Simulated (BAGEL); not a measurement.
# HF/STO-3G (density fitting with qzvpp-jkfit) run of GeF2 (SMILES [F][Ge][F])

What is the electronic atomisation energy of GeF2 at HF/STO-3G (density fitting with qzvpp-jkfit)? 

The calculation is run with BAGEL 1.2.2.

13 further runs of the same task are left out: 4 that didn't finish, 9 set aside as unsound or not needed.

## Step 1: The system as given

GeF2 has 3 atoms, charge 0, and is taken as a singlet. SMILES: `[F][Ge][F]`. Geometry: relaxed at PBE0-D4/def2-TZVP.

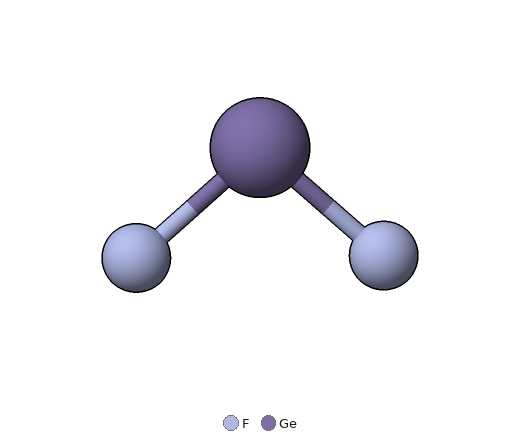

The structure, seen from a chosen angle (fluorine light blue, germanium purple).

## Step 2: A single-point energy at HF/STO-3G (density fitting with qzvpp-jkfit)

Input file job.json:

```json
{ "bagel": [

{
  "title": "molecule",
  "basis": "sto-3g",
  "df_basis": "qzvpp-jkfit",
  "angstrom": "true",
  "geometry": [
    { "atom": "F", "xyz": [   -0.675900,   -1.101800,   -0.497500 ] },
    { "atom": "Ge", "xyz": [    0.637500,   -0.295200,    0.320200 ] },
    { "atom": "F", "xyz": [    0.027600,    1.332100,    0.164100 ] }
  ]
},
{ "title": "hf" },
{ "title": "print", "file": "orbitals.molden", "orbitals": "true" }

]}
```

Launch:

```console
$ BAGEL_NUM_THREADS=1 BAGEL job.json > job.out
```

The log of the run:

```text
* using 1 threads per process

  ===============================================================
  ===============================================================

  *** Geometry ***

  { "atom" : "F", "xyz" : [     -1.277266,     -2.082100,     -0.940139 ] },
  { "atom" : "Ge", "xyz" : [      1.204700,     -0.557847,      0.605090 ] },
  { "atom" : "F", "xyz" : [      0.052156,      2.517304,      0.310104 ] },

  Number of auxiliary basis functions:      420

  Since a DF basis is specified, we compute 2- and 3-index integrals:
    o Being stored without compression. Storage requirement is 0.003 GB

  Number of basis functions:       28
  Number of electrons      :       50

    * METHOD: MOLECULE                             0.07

  *** RHF ***

  === Nuclear Repulsion ===
   191.0627176034

      * DIIS with orbital gradients will be used.

  === RHF iteration (sto-3g) ===
      0      -2247.71690084          0.01722987           0.01
      1      -2247.81110848          0.00587535           0.01
      2      -2247.81935444          0.00108314           0.01
      3      -2247.82021536          0.00027150           0.01
      4      -2247.82026228          0.00006929           0.01
      5      -2247.82026463          0.00001321           0.01
      6      -2247.82026474          0.00000200           0.01
      7      -2247.82026474          0.00000067           0.01
      8      -2247.82026474          0.00000014           0.01
      9      -2247.82026474          0.00000005           0.01
     10      -2247.82026474          0.00000001           0.01
     11      -2247.82026474          0.00000000           0.01
    * SCF iteration converged.

    * Permanent dipole moment:
           (   -0.303104,     0.129395,    -0.153460) a.u.

    * METHOD: HF                                   0.15

    * METHOD: PRINT                                0.00

  ===============================================================
```

Wall time 0.42 s (1 thread of AMD EPYC 9R45 (Zen 5), shared host).

## Step 3: The F atom at the same level

Input file input.json:

```json
{ "bagel": [

{
  "title": "molecule",
  "basis": "sto-3g",
  "df_basis": "qzvpp-jkfit",
  "angstrom": "true",
  "geometry": [
    { "atom": "F", "xyz": [       0.000000,       0.000000,       0.000000 ] }
  ]
},

{
  "title": "uhf",
  "nopen": 1
},

{
  "title": "print",
  "file": "orbitals.molden",
  "orbitals": "true"
}

]}
```

Run the same way, it converges to -97.98659 Eh (log not shown).

## Step 4: The Ge atom, same level

Input file calc.json:

```json
{ "bagel": [

{
  "title": "molecule",
  "basis": "sto-3g",
  "df_basis": "qzvpp-jkfit",
  "angstrom": true,
  "geometry": [
    { "atom": "Ge", "xyz": [       0.000000,       0.000000,       0.000000 ] }
  ]
},

{
  "title": "uhf",
  "nopen": 2
},

{
  "title": "print",
  "file": "orbitals.molden",
  "orbitals": true
}

]}
```

Run the same way, it converges to -2051.63677 Eh (log not shown).

## Step 5: Results

At HF/STO-3G (density fitting with qzvpp-jkfit):

| quantity | value |
| --- | --- |
| molecule: total energy | -2247.82026 Eh |
| molecule: dipole moment | 0.92 D |
| molecule: HOMO energy | -7.07 eV |
| molecule: LUMO energy | 5.12 eV |
| molecule: HOMO–LUMO gap | 12.19 eV |
| F atom: total energy | -97.98659 Eh |
| F atom: dipole moment | 0.00 D |
| F atom: ⟨S²⟩ | 0.750 |
| Ge atom: total energy | -2051.63677 Eh |
| Ge atom: dipole moment | 0.00 D |
| Ge atom: ⟨S²⟩ | 2.000 |
| electronic atomisation energy | 5.723 eV |

What this shows: Taking the molecule apart into free atoms costs 5.72 eV (132 kcal/mol), before zero-point energy and without spin-orbit coupling. Hartree–Fock lacks the correlation of the bonding pairs, which as a rule makes this value much too low; in minimal bases other errors can mask that. In a minimal basis such a difference can be off by several eV, whatever the method.
